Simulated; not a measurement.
## One crystal, many levels of theory: Al5GaP6 (zincblende [001] superlattice)

What gap does each level of theory give for Al5GaP6 (zincblende [001] superlattice), and in what time?

Method: density functionals, hybrids and G0W0, plane waves, PAW.

## 1. Set-up

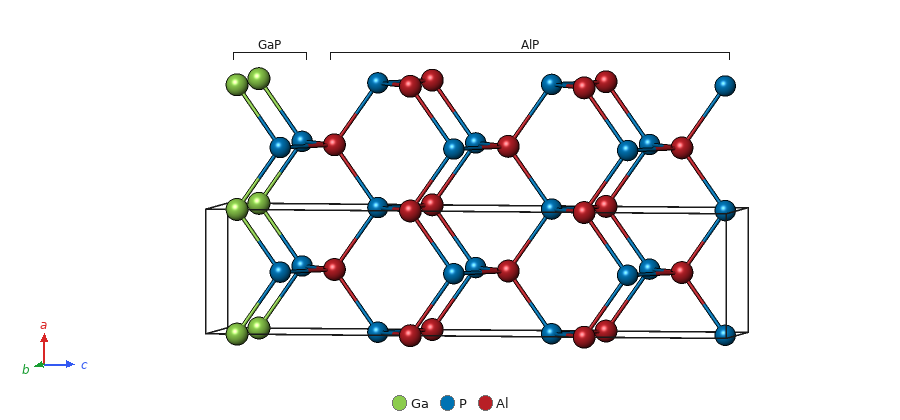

Start, viewed from the side, with the c axis across the page; gallium green, phosphorus blue, aluminium red. 2×1×1 cells are drawn. Some periodic images of atoms are drawn too.

The cell holds 12 atoms: 1 Ga, 6 P and 5 Al. Its edges and angles: a = 3.867 Å, b = 3.867 Å, c = 16.377 Å, α = 90.0°, β = 90.0°, γ = 90.0°. It derives from GaP. Regions: GaP, 2 atoms (1 Ga and 1 P); AlP, 10 atoms (5 Al and 5 P). The structure's axis is c.

As a file:

```cif
data_structure
_symmetry_space_group_name_H-M 'P 1'
_symmetry_Int_Tables_number 1
_cell_length_a 3.8673
_cell_length_b 3.8673
_cell_length_c 16.3767
_cell_angle_alpha 90.000
_cell_angle_beta 90.000
_cell_angle_gamma 90.000
_cell_volume 244.93
loop_
_atom_site_label
_atom_site_type_symbol
_atom_site_fract_x
_atom_site_fract_y
_atom_site_fract_z
_atom_site_occupancy
Ga1 Ga 0.00000 0.00000 0.04166 1
P2 P 0.50000 0.00000 0.12461 1
Al3 Al 0.50000 0.50000 0.20777 1
P4 P 0.00000 0.50000 0.29119 1
Al5 Al 0.00000 0.00000 0.37468 1
P6 P 0.50000 0.00000 0.45817 1
Al7 Al 0.50000 0.50000 0.54166 1
P8 P 0.00000 0.50000 0.62514 1
Al9 Al 0.00000 0.00000 0.70863 1
P10 P 0.50000 0.00000 0.79212 1
Al11 Al 0.50000 0.50000 0.87554 1
P12 P 0.00000 0.50000 0.95870 1
```

The structure was relaxed with PBEsol. The runs that relaxed it are not among those shown.

The logs state that the PAW files were generated under PBE.

## 2. PBEsol on the 6×6×2 mesh

Levels along a band path and on the mesh show where this functional puts the band edges.

This step: DFT, PBEsol, plane waves, PAW; PAW set soft_1.

Input file input.yaml:

```yaml
crystal:
  lattice:
    - [3.8672889791, 0.0, 0.0]
    - [0.0, 3.8672899661, 0.0]
    - [0.0, 0.0, 16.3767280528]
  atoms:
    - { symbol: Ga, position: [0.0, 0.0, 0.0416550685] }
    - { symbol: P, position: [0.5, 0.0, 0.1246130322] }
    - { symbol: Al, position: [0.5, 0.5, 0.2077686445] }
    - { symbol: P, position: [0.0, 0.5, 0.2911913657] }
    - { symbol: Al, position: [0.0, 0.0, 0.3746771601] }
    - { symbol: P, position: [0.5, 0.0, 0.4581695879] }
    - { symbol: Al, position: [0.5, 0.5, 0.5416552581] }
    - { symbol: P, position: [0.0, 0.5, 0.625140945] }
    - { symbol: Al, position: [0.0, 0.0, 0.7086332974] }
    - { symbol: P, position: [0.5, 0.0, 0.7921190577] }
    - { symbol: Al, position: [0.5, 0.5, 0.875541765] }
    - { symbol: P, position: [0.0, 0.5, 0.9586972305] }
kpoints:
  mp_grid: { grid: [6, 6, 2] }
  band_path:
    path:
      - [[0.0, 0.0, 0.0], [0.0, 0.5, 0.0], [0.5, 0.5, 0.0], [0.0, 0.0, 0.0], [0.0, 0.0, 0.5], [0.0, 0.5, 0.5], [0.5, 0.5, 0.5], [0.0, 0.0, 0.5]]
      - [[0.0, 0.5, 0.0], [0.0, 0.5, 0.5]]
      - [[0.5, 0.5, 0.0], [0.5, 0.5, 0.5]]
    npoints: 10
hamiltonian:
  xc: pbesol
  pseudopotentials: { kind: paw, paw: { folder: soft_1 }, xc_functional: pbe }
scf:
  occupations: { method: fermi_dirac, width: 0.02 }
  n_extra_bands: 8
output:
  eigenvalues: true
  forces: true
  stress: true
  write_density: true
  write_potential: true
  elf: true
  volumetric_format: npy
```

Launch:

```console
$ dft run input.yaml --threads 3 --pin off --max-ram 92160MiB --backend cuda --events-out ev --progress --plain --runs-dir out --devices 1 --max-vram 13GiB
```

Numbers of over 12 decimals in the logs are rounded to 6 here.

Output:

```text
Warning: the atoms were moved onto the symmetric positions of the space group found under crystal.symmetry.tolerance 1.0e-5 (fractional; no operation is sought that the atoms, as they stand in a round, miss by more than twice it, and no atom is moved by as much as it), and the run uses the moved positions. Before a round's move an operation carried an atom to 4.34e-6 Å from where it should land, the largest such dist [...]
scf.n_extra_bands = 8 over 29 filled bands (N_el = 58.0): the run solves 37 bands
GPUs: using 1 of 1 available (devices: 1).
Engine: dft, x86_64-unknown-linux-gnu
Pseudopotentials: kind: paw
Pseudopotential: Ga, paw, valence charge 13, recommended cutoff 420 eV (normal), soft_1/Ga.paw
Pseudopotential: P, paw, valence charge 5, recommended cutoff 420 eV (normal), soft_1/P.paw
Pseudopotential: Al, paw, valence charge 3, recommended cutoff 420 eV (normal), soft_1/Al.paw
Functional definition: PBEsol
  exchange = pbesol_x
  correlation = pbesol_c
device memory: the entry about to start is reckoned to put 2.6 GiB on a device that reports 41.9 GiB free (of which the cap on the GPU budget leaves the run 13.0 GiB)
GPU FFT provider: cuFFT
GPU libraries: cuBLAS 13.8.2, cuFFT 12.4.0, cuSOLVER 12.3.4
Crystal: 12 atoms, lattice volume = 244.929 Å³
Basis set: ecut = 420 eV, 4831 PW (Γ), exchange–correlation on 54×54×240 points (8 copies of the dense FFT grid, shifted against one another)
Bands: 37, of which v1, the nominal top of the filled ones, is band 29 counted from 1 (28 counted from 0)
Symmetry: 8 space group operations
Space group: P-4m2 (ITA 115), of the structure as read, at distance tolerance 6.3e-5 Å
k-points: 20 of 72
Non-local potential: Ga, projectors of the file, l = 0: 2, l = 1: 2, l = 2: 3, l = 3: 1
Non-local potential: P, projectors of the file, l = 0: 2, l = 1: 2, l = 2: 1
Non-local potential: Al, projectors of the file, l = 0: 2, l = 1: 2, l = 2: 1
PAW form: soft (Blöchl's): semilocal exchange-correlation on the pseudo side does not see the compensation charge
PAW frozen core: Ga, regenerated for the run's functional, and the local potential with it (the file was generated under x = pbe(κ = 0.804, μ = 0.219515), c = pbe(β = 0.066725))
PAW frozen core: P, regenerated for the run's functional, and the local potential with it (the file was generated under x = pbe(κ = 0.804, μ = 0.219515), c = pbe(β = 0.066725))
PAW frozen core: Al, regenerated for the run's functional, and the local potential with it (the file was generated under x = pbe(κ = 0.804, μ = 0.219515), c = pbe(β = 0.066725))
PAW one-centre angular grid: Ga, 590 points (default); XC on 64 Gauss nodes
PAW one-centre angular grid: P, 110 points (default); XC on 64 Gauss nodes
PAW one-centre angular grid: Al, 110 points (default); XC on 64 Gauss nodes
Initial density: superposition of atomic densities (chi_scale 0.1, normalization cell, long waves kept (reshape's long-wave potential 0.14 eV rms))
Initial wavefunctions: pseudopotential atomic-orbital guess
GPU buffer pool allocated for 87480 grid points (all kernels)
GPU transforms: local potential and band sums: pruned to the plane-wave sphere, on 25×25×120
Functional: x = pbesol(κ = 0.804, μ = 0.123457), c = pbesol(β = 0.046)
SCF iter   1: F=—  HF=-10814.429788 eV  |F-HF|=—  |Δ(HF+E_count)|=         —  Δρ=4.47e-2  dr2=5.49e0  ethr=3.10e-3  ⟨swp⟩=10.0  Hψ=4206  notcnv=0
preconditioner: auto → Resta (q_TF=auto, 2.146 Å⁻¹)  ε∞=4.3  [insulator: Δε(μ)=2.034 eV  Ē_g=9.907 eV  σ=0.020 eV  W_gap=1.00  n_scr=38 (ndim 8)  ℏωp=18.1 eV  f_vac=0.000  D(μ)=0.00/eV (n_scr^D=0)  ε∞_Penn≈4.3]
SCF iter   2: F=—  HF=-10813.084010 eV  |F-HF|=—  |Δ(HF+E_count)|=    1.35e0  Δρ=2.39e-2  dr2=1.39e0  ethr=3.10e-3  ⟨swp⟩=2.4  Hψ=1382  notcnv=0  defer=40
SCF iter   3: F=—  HF=-10812.702520 eV  |F-HF|=—  |Δ(HF+E_count)|=   3.81e-1  Δρ=3.17e-3  dr2=2.84e-2  ethr=2.40e-3  ⟨swp⟩=3.1  Hψ=1294  notcnv=0  defer=40
SCF iter   4: F=—  HF=-10812.706502 eV  |F-HF|=—  |Δ(HF+E_count)|=   3.98e-3  Δρ=7.26e-4  dr2=1.36e-3  ethr=4.89e-5  ⟨swp⟩=3.9  Hψ=1278  notcnv=0  defer=40
SCF iter   5: F=—  HF=-10812.707860 eV  |F-HF|=—  |Δ(HF+E_count)|=   1.36e-3  Δρ=1.48e-4  dr2=2.18e-4  ethr=2.35e-6  ⟨swp⟩=2.8  Hψ=1550  notcnv=0  defer=40
SCF iter   6: F=—  HF=-10812.707857 eV  |F-HF|=—  |Δ(HF+E_count)|=   2.71e-6  Δρ=6.58e-5  dr2=1.24e-5  ethr=3.76e-7  ⟨swp⟩=2.0  Hψ=1280  notcnv=0  defer=40
SCF iter   7: F=—  HF=-10812.707811 eV  |F-HF|=—  |Δ(HF+E_count)|=   4.65e-5  Δρ=1.84e-5  dr2=1.18e-6  ethr=2.14e-8  ⟨swp⟩=2.1  Hψ=1324  notcnv=0  defer=39
SCF iter   8: F=—  HF=-10812.707811 eV  |F-HF|=—  |Δ(HF+E_count)|=   6.26e-7  Δρ=1.09e-5  dr2=2.53e-7  ethr=2.04e-9  ⟨swp⟩=2.0  Hψ=1318  notcnv=0  defer=39
SCF iter   9: F=-10812.707811 eV  HF=-10812.707811 eV  |F-HF|=2.53e-10  |Δ(HF+E_count)|=   2.81e-8  Δρ=2.02e-6  dr2=1.41e-8  ethr=1.72e-10  ⟨swp⟩=21.6  Hψ=7302  notcnv=0
SCF 1 converged in 9 iterations: F = -10812.707811 eV  dr2 = 1.41e-8
[...]
device memory: the entry about to start is reckoned to put 2.8 GiB on a device that reports 40.4 GiB free (of which the cap on the GPU budget leaves the run 13.0 GiB)
NSCF: frozen V_eff on 93 k-points
SCF converged after 9 iterations
Free energy (F): -10812.707811 eV
Harris-Foulkes:  -10812.707811 eV  (|F-HF|=2.53e-10)
Internal energy: -10812.707811 eV  (E = F + TS)
E sigma→0 (E₀):  -10812.707811 eV
Fermi energy:    6.000487 eV
--- Per-component energies (eV) ---
  E_band       = -54.561546
  E_kinetic    = 639.445604
  E_local      = -3484.457020  (includes V_loc(G=0)·N_el)
  E_nonlocal   = 154.885289
  E_hartree    = 1838.682251
  E_xc         = -683.399441
  E_vxc        = -569.862589  (∫ρ·V_xc dr)
  E_paw        = -7496.256942  (= ΣΔE_a)
  E_vpaw       = -471.931615  (= ΣTr[D̂ρ^β])
  E_aug_tail   = -0.000225  (compensation charges beyond the density's cutoff)
  E_ewald      = -1782.842579
  E_core_change = 1.235251  (= ΣΔE_core)
  E_smearing   = -0.000000  (= −TS)
  E_closure    = 0.000000  (closes the sum)
  Σ components = -10812.707811   (vs F -10812.707811, Δ=0.00e0)
--- Forces (eV/Å), atoms counted from 1 ---
  atom   1  Ga     0.00000000     0.00000000     0.00000000
  atom   2  P      0.00000000     0.00000000     0.00003015
  atom   3  Al     0.00000000     0.00000000    -0.00150765
  atom   4  P      0.00000000     0.00000000     0.00016421
  atom   5  Al    -0.00000000     0.00000000     0.00025038
  atom   6  P     -0.00000000     0.00000000     0.00007186
  atom   7  Al     0.00000000     0.00000000     0.00000000
  atom   8  P      0.00000000     0.00000000    -0.00007186
  atom   9  Al    -0.00000000     0.00000000    -0.00025038
  atom  10  P     -0.00000000     0.00000000    -0.00016421
  atom  11  Al     0.00000000     0.00000000     0.00150765
  atom  12  P      0.00000000     0.00000000    -0.00003015
  max |Σ_I F_I| component: 2.02e-28 eV/Å
--- Stress (GPa, compression-positive) ---
        0.001407       0.000000      -0.000000
        0.000000       0.001407       0.000000
       -0.000000       0.000000      -0.006838
  P = ⅓ Tr σ = -0.0013 GPa (-0.013 kbar)
--- Band table (eV; the first three rows and the last of 20) ---
  k-point 0: bands = [... 25 lower, 4.5263, 5.2733, 5.2814, 5.2814, 6.7193, 7.1649, 7.3990, 7.5037, ... 4 higher]
  k-point 1: bands = [... 25 lower, 4.9469, 4.9469, 5.1022, 5.1022, 6.7881, 6.9719, 7.5342, 7.7342, ... 4 higher]
  k-point 2: bands = [... 25 lower, 4.6498, 4.6816, 4.8002, 5.2183, 7.2182, 7.7676, 7.9060, 8.5135, ... 4 higher]
  k-point 19: bands = [... 25 lower, 2.8210, 2.8210, 2.8637, 2.8637, 7.1636, 7.1636, 7.3548, 7.3548, ... 4 higher]
```

Wall time 12 s (1 × NVIDIA H100 80GB HBM3 (shared by 6 runs) with 3 threads of AMD EPYC 7R13 (Zen 3), shared host); peak memory 1 GiB.

Numbers from this step:

```
pressure             : -0.001341 GPa
filled bands         : 29
gap                  : 1.438 eV
valence top at       : Γ
conduction bottom at : Γ
least direct gap     : 1.438 eV
```

Over mesh and path the gap is 1.438 eV, direct, at k = Γ. The program's warnings for this run: structure snapped to symmetry.

## 3. PBEsol+SOC on the 6×6×2 mesh

This run has two-component orbitals with spin-orbit coupling.

This step: DFT, PBEsol with spin-orbit coupling, plane waves, PAW; PAW set soft_1.

input.yaml, the sections that differ from step 2:

```yaml
kpoints:
  mp_grid: { grid: [6, 6, 2] }
  band_path:
    path:
      - [0.0, 0.0, 0.0]
      - [0.0, 0.5, 0.0]
      - [0.5, 0.5, 0.0]
      - [0.0, 0.0, 0.5]
      - [0.0, 0.5, 0.5]
      - [0.5, 0.5, 0.5]
    npoints: 1
hamiltonian:
  xc: pbesol
  pseudopotentials: { kind: paw_fr, paw: { folder: soft_1 }, xc_functional: pbe }
scf:
  occupations: { method: fixed }
  n_extra_bands: 16
magnetization:
  noncollinear: true
  spin_orbit: true
# crystal, output: as in step 2
```

Output:

```text
[...]
GPUs: using 1 of 1 available (devices: 1).
[...]
non-collinear run that drives no moment, with spin-orbit: no starting moment large enough to seed its density (crystal.atoms[].spin), no starting occupations that ask for one, no magnetisation constraint and no magnetic field, so the semilocal B_xc is pinned to zero
[...]
GPU FFT provider: cuFFT
GPU libraries: cuBLAS 13.8.2, cuFFT 12.4.0, cuSOLVER 12.3.4
Crystal: 12 atoms, lattice volume = 244.929 Å³
Basis set: ecut = 420 eV, 4831 PW (Γ), exchange–correlation on 54×54×240 points (8 copies of the dense FFT grid, shifted against one another)
Bands: 74, of which v1, the nominal top of the filled ones, is band 58 counted from 1 (57 counted from 0)
Symmetry: 8 space group operations + 8 with time reversal
[...]
k-points: 20 of 72
[...]
atom   8  P      0.00000000     0.00000000    -0.00011863
  atom   9  Al    -0.00000000     0.00000000    -0.00020577
  atom  10  P     -0.00000000     0.00000000    -0.00023448
  atom  11  Al    -0.00000000     0.00000000     0.00163189
  atom  12  P      0.00000000     0.00000000     0.00107951
  max |Σ_I F_I| component: 1.68e-26 eV/Å
--- Stress (GPa, compression-positive) ---
       -0.001900       0.000000       0.000000
        0.000000      -0.001900       0.000000
        0.000000       0.000000      -0.010155
  P = ⅓ Tr σ = -0.0047 GPa (-0.047 kbar)
--- Band table (eV; the first three rows and the last of 20) ---
  k-point 0: bands = [... 54 lower, 5.2979, 5.2979, 5.3029, 5.3029, 6.7192, 6.7192, 7.1650, 7.1650, ... 12 higher]
  k-point 1: bands = [... 54 lower, 5.0841, 5.0841, 5.1223, 5.1223, 6.7879, 6.7879, 6.9719, 6.9719, ... 12 higher]
  k-point 2: bands = [... 54 lower, 4.7983, 4.8016, 5.2189, 5.2196, 7.2172, 7.2191, 7.7672, 7.7678, ... 12 higher]
  k-point 19: bands = [... 54 lower, 2.8626, 2.8626, 2.8664, 2.8664, 7.1613, 7.1613, 7.1653, 7.1653, ... 12 higher]
[key lines of the parts left out:]
SCF converged after 9 iterations
Magnetization: |M| = 0.0000 μB,  M = (+0.0000, +0.0000, +0.0000) μB
Free energy (F): -10812.810495 eV
Fermi energy:    5.302877 eV
```

Wall time 12 s (1 × NVIDIA H100 80GB HBM3 (shared by 6 runs) with 3 threads); peak memory 1.3 GiB.

Numbers from this step:

```yaml
pressure: -0.004652 GPa
gap: 1.416 eV
valence_top_at: Γ
conduction_bottom_at: Γ
least_direct_gap: 1.416 eV
```

Over mesh and listed points the gap is 1.416 eV, direct, at k = Γ. PBEsol+SOC against PBEsol: 1.416 − 1.438 = −0.022 eV, with the same mesh, set of files (read in its fully relativistic form for the spin-orbit run) and cutoff, and both edges at the same k points. The spin-orbit run sees mesh and listed points alone, so its gap is an upper bound: the coupling can move an edge off these points, the more so as this crystal has no centre of inversion, and the change over the zone, its sign included where it is small, is not known. The program's warnings for this run: structure snapped to symmetry.

## 4. HSE06 on the 4×4×2 mesh

HSE06 mixes in a quarter of exact exchange at short range.

This step: DFT, HSE06, plane waves, PAW; PAW set soft_1.

Changes to input.yaml since step 3:

```diff
@@ -19,3 +19,3 @@
 kpoints:
-  mp_grid: { grid: [6, 6, 2] }
+  mp_grid: { grid: [4, 4, 2] }
   band_path:
@@ -30,14 +30,9 @@
 hamiltonian:
-  xc: pbesol
-  pseudopotentials: { kind: paw_fr, paw: { folder: soft_1 }, xc_functional: pbe }
+  xc: hse06
+  pseudopotentials: { kind: paw, paw: { folder: soft_1 } }
 scf:
   occupations: { method: fixed }
-  n_extra_bands: 16
-magnetization:
-  noncollinear: true
-  spin_orbit: true
+  n_extra_bands: 8
 output:
   eigenvalues: true
-  forces: true
-  stress: true
   write_density: true
```

Output:

```text
[...]
GPUs: using 1 of 1 available (devices: 1).
[...]
davidson cushion auto → on  (no smearing: the cushion is to keep the highest requested band from converging to the state above it; pin scf.eigensolver.cushion to override)
[...]
GPU FFT provider: cuFFT
GPU libraries: cuBLAS 13.8.2, cuFFT 12.4.0, cuSOLVER 12.3.4
Crystal: 12 atoms, lattice volume = 244.929 Å³
Basis set: ecut = 420 eV, 4831 PW (Γ)
[...]
E sigma→0 (E₀):  -11017.685707 eV
Fermi energy:    4.882312 eV
[...]
--- Band table (eV; the first three rows and the last of 12) ---
  k-point 0: bands = [... 25 lower, 4.0692, 4.8728, 4.8728, 4.8823, 7.1396, 7.6366, 7.8524, 7.9839, ... 4 higher]
  k-point 1: bands = [... 25 lower, 4.5182, 4.5182, 4.6878, 4.6878, 7.2204, 7.4003, 8.0430, 8.2203, ... 4 higher]
  k-point 2: bands = [... 25 lower, 4.1649, 4.2729, 4.3144, 4.6904, 8.0016, 8.5074, 8.6662, 8.8367, ... 4 higher]
  k-point 11: bands = [... 25 lower, 2.2397, 2.2397, 2.2761, 2.2761, 7.5873, 7.5873, 7.7792, 7.7792, ... 4 higher]
[key lines of the parts left out:]
Free energy (F): -11017.685707 eV
```

Run time: 35 s. Hardware: 1 × NVIDIA H100 80GB HBM3 (shared by 6 runs) with 3 threads; peak memory 1.7 GiB.

Numbers from this step:

```
gap                     : 2.252 eV
valence top at          : Γ
conduction bottom at    : M
least direct gap        : 2.257 eV
exact-exchange fraction : 0.25
```

Over mesh and listed points the gap is 2.252 eV, from k = Γ to k = (0.500, 0.500, 0.000). The least direct gap found is 2.257 eV, at k = Γ. HSE06 against PBEsol: 2.252 − 1.438 = +0.814 eV. The runs also differ in mesh (6×6×2 and 4×4×2), and the conduction bottom lies at another k point, so how much of this comes from the functional alone is not known. The program's warnings for this run: structure snapped to symmetry.

[end of part 1 of 2]

[Paths, hosts, dates, memory and timing lines, banners, echoed tables and standing remarks are left out of the program output.]

[Logs are printed without paths, hosts, clocks, repeated set-up lines and the standing remarks that a program may print on its own settings, such as how far it seeks lower states.]

[Runs of the session that timed out or met a known fault of the program may be left out.]

[Cells called generated may have been cut or substituted from an entry of the Crystallography Open Database or the Materials Project.]

[Hosts, paths, dates, database ids (printed as entryN), source tags and the programs' standing remarks are cut or masked in the printed files.]

[Where an RPA ε∞ is given, it is that of the G0W0 mesh and is not shown converged in it. Names of k-points follow the symmetry that the program found, which can be lower than the space group named. Band edges on a path are those of the sampled points; other points can move an edge, and change direct to indirect where valleys lie close.]

[Hybrid gaps are those of their k-mesh and are not shown converged in it.]
